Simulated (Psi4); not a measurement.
# HO2: molecular dynamics (part 1 of 2)

The run: molecular dynamics of HO2 (hydroperoxy), multiplicity 2, SMILES [O]O. Method and program: BLYP/def2-TZVP, UKS, dispersion D3(BJ) (Psi4 1.11).

The geometry comes from this level: PBE0-D4/def2-TZVP.

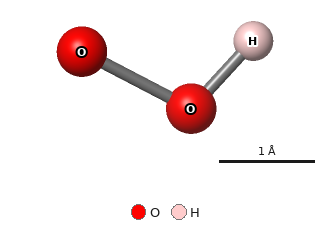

**Figure 1.** The starting structure (ball-and-stick view, seen at a tilt). Bond lengths as drawn: H–O 0.97 Å and O–O 1.31 Å.

Input file (ho2_ase.py)
```python
import numpy as np
from ase.calculators.psi4 import Psi4
from ase.io import read
from ase import units
from ase.md.velocitydistribution import MaxwellBoltzmannDistribution, Stationary
from ase.md.verlet import VelocityVerlet

atoms = read('ho2.xyz')
calc = Psi4(atoms=atoms, method='blyp-d3(bj)', basis='def2-TZVP', memory='1600MB', num_threads=1, charge=0, multiplicity=2, label='ho2', reference='uks')
atoms.calc = calc

MaxwellBoltzmannDistribution(atoms, temperature_K=100.0, rng=np.random.default_rng(44))
Stationary(atoms)
dyn = VelocityVerlet(atoms, 0.5 * units.fs)
def show():
    ep, ek = atoms.get_potential_energy(), atoms.get_kinetic_energy()
    print(f'step {dyn.nsteps:3d}  Epot {ep:14.6f}  Ekin {ek:9.6f}  Etot {ep + ek:14.6f} eV  T {atoms.get_temperature():7.1f} K')
dyn.attach(show)
dyn.run(40)
```

File ho2.xyz
```
3
HO2
O     -0.355150     0.941950    -0.088650
O     -0.244540    -0.359400    -0.172440
H      0.599690    -0.582550     0.261090
```

Run as:
```bash
python ho2_ase.py
```

Output
```
gradient() will perform analytic gradient computation.

   => Loading Basis Set <=

    Name: DEF2-TZVP
    Role: ORBITAL
    Keyword: BASIS

   => BLYP-D3(BJ): Empirical Dispersion <=

        s6 =       1.000000
        s8 =       2.699600
        a1 =       0.429800
        a2 =       4.235900

         ---------------------------------------------------------
                                   SCF
                              UKS Reference
                        1 Threads,   1525 MiB Core
         ---------------------------------------------------------

  ==> Geometry <==

    Molecular point group: c1
    Full point group: C1

    Geometry (in Angstrom), charge = 0, multiplicity = 2:

       Center              X                  Y                   Z               Mass
    ------------   -----------------  -----------------  -----------------  -----------------
         O           -0.055957954540     0.722796816459     0.030856740581    15.994914619570
         O            0.008660393434    -0.670702930777    -0.064395363842    15.994914619570
         H            0.750646617636    -0.826767769243     0.532282289443     1.007825032230

  Running in c1 symmetry.

  Rotational constants: A =     19.89064  B =      1.02921  C =      0.97858 [cm^-1]
  Rotational constants: A = 596306.28928  B =  30855.04324  C =  29337.03879 [MHz]
  Nuclear repulsion =   30.938280449751659

  Charge       = 0
  Multiplicity = 2
  Electrons    = 17
  Nalpha       = 9
  Nbeta        = 8

  ==> Algorithm <==

  SCF Algorithm Type is DF.
  DIIS enabled.
  MOM disabled.
  Fractional occupation disabled.
  Guess Type is SAD.
  Energy threshold   = 1.00e-08
  Density threshold  = 1.00e-08
  Integral threshold = 1.00e-12

  ==> Primary Basis <==

  Basis Set: DEF2-TZVP
    Blend: DEF2-TZVP
    Number of shells: 26
    Number of basis functions: 68
    Number of Cartesian functions: 78
    Spherical Harmonics?: true
    Max angular momentum: 3

  ==> DFT Potential <==

   => LibXC <=

    Version 7.1.2

   => Composite Functional: BLYP-D3BJ2B <=

    BLYP GGA Exchange-Correlation Functional

    Deriv               =              1
    GGA                 =           TRUE
    Meta                =          FALSE

    Exchange Hybrid     =          FALSE
    MP2 Hybrid          =          FALSE

   => Exchange Functionals <=

    1.0000     XC_GGA_X_B88

   => Correlation Functionals <=

    1.0000     XC_GGA_C_LYP

   => LibXC Density Thresholds  <==

    XC_GGA_C_LYP:  1.00E-14
    XC_GGA_X_B88:  1.00E-15

   => Molecular Quadrature <=

    Radial Scheme          =       TREUTLER
    Pruning Scheme         =           NONE
    Nuclear Scheme         =       TREUTLER

    Blocking Scheme        =         OCTREE
    BS radius alpha        =              1
    Pruning alpha          =              1
    Radial Points          =             75
    Spherical Points       =            302
    Total Points           =          65913
    Total Blocks           =            550
    Max Points             =            254
    Max Functions          =             67
    Weights Tolerance      =       1.00E-15

   => Loading Basis Set <=

    Name: (DEF2-TZVP AUX)
    Role: JKFIT
    Keyword: DF_BASIS_SCF

  ==> Integral Setup <==

  DFHelper Memory: AOs need 0.007 GiB; user supplied 1.000 GiB.
  SCF_SUBTYPE=INCORE selected. In-core MEM_DF algorithm will be used.
  Using in-core AOs.

  ==> MemDFJK: Density-Fitted J/K Matrices <==

    J tasked:                   Yes
    K tasked:                    No
    wK tasked:                   No
    Memory [MiB]:              1024
    Algorithm:                 Core
    Schwarz Cutoff:           1E-12
    Mask sparsity (%):       0.1298
    Fitting Condition:        1E-10

   => Auxiliary Basis Set <=

  Basis Set: (DEF2-TZVP AUX)
    Blend: DEF2-UNIVERSAL-JKFIT
    Number of shells: 56
    Number of basis functions: 172
    Number of Cartesian functions: 206
    Spherical Harmonics?: true
    Max angular momentum: 4

  Cached 100.0% of DFT collocation blocks in 0.117 [GiB].

  Minimum eigenvalue in the overlap matrix is 5.5232801602E-03.
  Reciprocal condition number of the overlap matrix is 1.0993759956E-03.
    Using symmetric orthogonalization.

  ==> Pre-Iterations <==

  SCF Guess: Superposition of Atomic Densities via on-the-fly atomic UHF (no occupation information).

   -------------------------
    Irrep   Nso     Nmo
   -------------------------
     A         68      68
   -------------------------
    Total      68      68
   -------------------------

  ==> Iterations <==

                           Total Energy        Delta E     RMS |[F,P]|

   @DF-UKS iter SAD:  -150.55305775926078   -1.50553e+02   0.00000e+00
   @DF-UKS iter   1:  -150.89112976537743   -3.38072e-01   6.78256e-03 ADIIS/DIIS
   @DF-UKS iter   2:  -150.80547308630747    8.56567e-02   9.80061e-03 ADIIS/DIIS
   @DF-UKS iter   3:  -150.94956937019111   -1.44096e-01   3.08463e-03 ADIIS/DIIS
   @DF-UKS iter   4:  -150.96245275291253   -1.28834e-02   1.33310e-03 ADIIS/DIIS
   @DF-UKS iter   5:  -150.96539440202733   -2.94165e-03   2.08959e-04 ADIIS/DIIS
   @DF-UKS iter   6:  -150.96546676137936   -7.23594e-05   1.24160e-05 DIIS
   @DF-UKS iter   7:  -150.96546721054088   -4.49162e-07   6.10956e-06 DIIS
   @DF-UKS iter   8:  -150.96546728136681   -7.08259e-08   1.05062e-06 DIIS
   @DF-UKS iter   9:  -150.96546728420952   -2.84271e-09   1.97789e-07 DIIS
   @DF-UKS iter  10:  -150.96546728433199   -1.22469e-10   5.39804e-08 DIIS
   @DF-UKS iter  11:  -150.96546728433967   -7.67386e-12   1.53354e-08 DIIS
   @DF-UKS iter  12:  -150.96546728434015   -4.83169e-13   3.45618e-09 DIIS
  Energy and wave function converged.

  ==> Post-Iterations <==

   Electrons on quadrature grid:
      Nalpha   =    8.9999998678 ; deviation = -1.322e-07
      Nbeta    =    7.9999996557 ; deviation = -3.443e-07
      Ntotal   =   16.9999995235 ; deviation = -4.765e-07

   @Spin Contamination Metric:   2.315256334E-03
   @S^2 Expected:                7.500000000E-01
   @S^2 Observed:                7.523152563E-01
   @S   Expected:                5.000000000E-01
   @S   Observed:                5.000000000E-01

    Orbital Energies [Eh]
    ---------------------

    Alpha Occupied:

       1A    -18.899841     2A    -18.858971     3A     -1.070840
       4A     -0.796877     5A     -0.500200     6A     -0.425518
       7A     -0.416102     8A     -0.260423     9A     -0.250782

    Alpha Virtual:

      10A     -0.031494    11A      0.000247    12A      0.314825
      13A      0.332225    14A      0.344101    15A      0.349706
      16A      0.420845    17A      0.440298    18A      0.448702
      19A      0.522122    20A      0.673048    21A      1.051404
      22A      1.086110    23A      1.175083    24A      1.370563
      25A      1.420725    26A      1.497082    27A      1.691044
      28A      1.719057    29A      1.922627    30A      1.923526
      31A      1.978829    32A      2.105699    33A      2.139699
      34A      2.305098    35A      2.346358    36A      2.483058
      37A      2.553246    38A      2.563432    39A      2.593628
      40A      2.681651    41A      3.573112    42A      3.948696
      43A      4.518681    44A      4.628276    45A      4.644941
      46A      4.663623    47A      4.824585    48A      4.971950
      49A      4.986412    50A      5.165904    51A      5.281464
      52A      5.325438    53A      5.706872    54A      5.771753
      55A      5.908615    56A      5.983435    57A      6.067426
      58A      6.074426    59A      6.159545    60A      6.187850
      61A      6.206400    62A      6.569004    63A      6.727906
      64A      6.861172    65A      7.034137    66A      7.990355
      67A     42.517284    68A     43.109059

    Beta Occupied:

       1A    -18.892422     2A    -18.841365     3A     -1.050668
       4A     -0.763954     5A     -0.489190     6A     -0.412987
       7A     -0.366380     8A     -0.234918

    Beta Virtual:

       9A     -0.184443    10A     -0.021379    11A      0.009794
      12A      0.317407    13A      0.339234    14A      0.353171
      15A      0.362478    16A      0.424517    17A      0.452678
      18A      0.466851    19A      0.526385    20A      0.682113
      21A      1.053077    22A      1.097353    23A      1.195812
      24A      1.404228    25A      1.451370    26A      1.502726
      27A      1.704555    28A      1.721538    29A      1.938760
      30A      1.955023    31A      1.989114    32A      2.108983
      33A      2.144876    34A      2.354648    35A      2.360128
      36A      2.491972    37A      2.569042    38A      2.618369
      39A      2.619273    40A      2.694541    41A      3.579706
      42A      3.967130    43A      4.551513    44A      4.641353
      45A      4.676522    46A      4.687544    47A      4.840515
      48A      5.027990    49A      5.041459    50A      5.192634
      51A      5.309701    52A      5.351134    53A      5.722010
      54A      5.818274    55A      5.933933    56A      6.044830
      57A      6.128283    58A      6.132050    59A      6.190203
      60A      6.225013    61A      6.231434    62A      6.587258
      63A      6.774870    64A      6.872885    65A      7.043604
      66A      8.003381    67A     42.534677    68A     43.123145

    Final Occupation by Irrep:
              A
    DOCC [     8 ]
    SOCC [     1 ]
    NA   [     9 ]
    NB   [     8 ]

  @DF-UKS Final Energy:  -150.96546728434015

   => Energetics <=

    Nuclear Repulsion Energy =             30.9382804497516588
    One-Electron Energy =                -268.7648542308983224
    Two-Electron Energy =                 104.2573878018955611
    DFT Exchange-Correlation Energy =     -17.3951983431656956
    Empirical Dispersion Energy =          -0.0010829619233411
    VV10 Nonlocal Energy =                  0.0000000000000000
    Total Energy =                       -150.9654672843401499

  UHF NO Occupations:
  HONO-2 :    7  A 1.9997017
  HONO-1 :    8  A 1.9994092
  HONO-0 :    9  A 1.0000000
  LUNO+0 :   10  A 0.0005908
  LUNO+1 :   11  A 0.0002983
  LUNO+2 :   12  A 0.0001256
  LUNO+3 :   13  A 0.0000862

Computation Completed

Properties will be evaluated at   0.000000,   0.000000,   0.000000 [a0]

Properties computed using the SCF density matrix

 Multipole Moments:

 ------------------------------------------------------------------------------------
     Multipole            Electronic (a.u.)      Nuclear  (a.u.)        Total (a.u.)
 ------------------------------------------------------------------------------------

 L = 1.  Multiply by 2.5417464519 to convert [e a0] to [Debye]
 Dipole X            :         -0.1454329            0.7034810            0.5580482
 Dipole Y            :          0.2345870           -0.7748192           -0.5402322
 Dipole Z            :         -0.0951882            0.4988372            0.4036491
 Magnitude           :                                                    0.8753292

 ------------------------------------------------------------------------------------

	total time  =          3 seconds =       0.05 minutes

         ------------------------------------------------------------
                                   SCF GRAD
         ------------------------------------------------------------

  ==> Geometry <==

    Molecular point group: c1
    Full point group: C1

    Geometry (in Angstrom), charge = 0, multiplicity = 2:

       Center              X                  Y                   Z               Mass
    ------------   -----------------  -----------------  -----------------  -----------------
         O           -0.055957954540     0.722796816459     0.030856740581    15.994914619570
         O            0.008660393434    -0.670702930777    -0.064395363842    15.994914619570
         H            0.750646617636    -0.826767769243     0.532282289443     1.007825032230

  Nuclear repulsion =   30.938280449751659

  ==> Basis Set <==

  Basis Set: DEF2-TZVP
    Blend: DEF2-TZVP
    Number of shells: 26
    Number of basis functions: 68
    Number of Cartesian functions: 78
    Spherical Harmonics?: true
    Max angular momentum: 3

  ==> DFJKGrad: Density-Fitted SCF Gradients <==

    Gradient:                    1
    J tasked:                  Yes
    K tasked:                   No
    wK tasked:                  No
    Integrals threads:           1
    Memory [MiB]:             1144
    Schwarz Cutoff:          1E-12
    Fitting Condition:       1E-10

   => Auxiliary Basis Set <=

  Basis Set: (DEF2-TZVP AUX)
    Blend: DEF2-UNIVERSAL-JKFIT
    Number of shells: 56
    Number of basis functions: 172
    Number of Cartesian functions: 206
    Spherical Harmonics?: true
    Max angular momentum: 4

  ==> DFT Potential <==

   => LibXC <=

    Version 7.1.2

   => Composite Functional: BLYP-D3BJ2B <=

    BLYP GGA Exchange-Correlation Functional

    Deriv               =              1
    GGA                 =           TRUE
    Meta                =          FALSE

    Exchange Hybrid     =          FALSE
    MP2 Hybrid          =          FALSE

   => Exchange Functionals <=

    1.0000     XC_GGA_X_B88

   => Correlation Functionals <=

    1.0000     XC_GGA_C_LYP

   => LibXC Density Thresholds  <==

    XC_GGA_C_LYP:  1.00E-14
    XC_GGA_X_B88:  1.00E-15

   => Molecular Quadrature <=

    Radial Scheme          =       TREUTLER
    Pruning Scheme         =           NONE
    Nuclear Scheme         =       TREUTLER

    Blocking Scheme        =         OCTREE
    BS radius alpha        =              1
    Pruning alpha          =              1
    Radial Points          =             75
    Spherical Points       =            302
    Total Points           =          65913
    Total Blocks           =            550
    Max Points             =            254
    Max Functions          =             67
    Weights Tolerance      =       1.00E-15

  -Total Gradient:
     Atom            X                  Y                   Z
    ------   -----------------  -----------------  -----------------
       1        0.003522402239     0.018493012036     0.004884555862
       2        0.010909759983    -0.029756417921     0.005843462946
       3       -0.014435319144     0.011259164259    -0.010731080845

	total time  =          1 seconds =       0.02 minutes
```

Standard output
```
step   0  Epot   -4107.988796  Ekin  0.025152  Etot   -4107.963644 eV  T    64.9 K
step   1  Epot   -4107.986788  Ekin  0.023165  Etot   -4107.963623 eV  T    59.7 K
step   2  Epot   -4107.987009  Ekin  0.023356  Etot   -4107.963653 eV  T    60.2 K
step   3  Epot   -4107.988986  Ekin  0.025269  Etot   -4107.963717 eV  T    65.2 K
step   4  Epot   -4107.991720  Ekin  0.027935  Etot   -4107.963784 eV  T    72.0 K
step   5  Epot   -4107.994151  Ekin  0.030325  Etot   -4107.963826 eV  T    78.2 K
step   6  Epot   -4107.995598  Ekin  0.031768  Etot   -4107.963830 eV  T    81.9 K
step   7  Epot   -4107.995967  Ekin  0.032167  Etot   -4107.963800 eV  T    83.0 K
step   8  Epot   -4107.995696  Ekin  0.031945  Etot   -4107.963751 eV  T    82.4 K
step   9  Epot   -4107.995532  Ekin  0.031832  Etot   -4107.963701 eV  T    82.1 K
step  10  Epot   -4107.996242  Ekin  0.032576  Etot   -4107.963666 eV  T    84.0 K
step  11  Epot   -4107.998355  Ekin  0.034698  Etot   -4107.963657 eV  T    89.5 K
step  12  Epot   -4108.001996  Ekin  0.038319  Etot   -4107.963677 eV  T    98.8 K
step  13  Epot   -4108.006820  Ekin  0.043096  Etot   -4107.963723 eV  T   111.1 K
step  14  Epot   -4108.012068  Ekin  0.048282  Etot   -4107.963786 eV  T   124.5 K
step  15  Epot   -4108.016749  Ekin  0.052904  Etot   -4107.963845 eV  T   136.4 K
step  16  Epot   -4108.019927  Ekin  0.056047  Etot   -4107.963881 eV  T   144.5 K
step  17  Epot   -4108.021055  Ekin  0.057180  Etot   -4107.963875 eV  T   147.5 K
step  18  Epot   -4108.020239  Ekin  0.056416  Etot   -4107.963824 eV  T   145.5 K
step  19  Epot   -4108.018275  Ekin  0.054529  Etot   -4107.963746 eV  T   140.6 K
step  20  Epot   -4108.016353  Ekin  0.052675  Etot   -4107.963678 eV  T   135.8 K
step  21  Epot   -4108.015508  Ekin  0.051853  Etot   -4107.963655 eV  T   133.7 K
step  22  Epot   -4108.016076  Ekin  0.052385  Etot   -4107.963691 eV  T   135.1 K
step  23  Epot   -4108.017483  Ekin  0.053714  Etot   -4107.963770 eV  T   138.5 K
```

Run time: the Psi4 run behind this (3 atoms in its input) needed 3.2 min (wall time) on one thread of Intel Xeon Platinum 8259CL (Skylake/Cascade Lake). The host was shared with other jobs, which can slow a run.
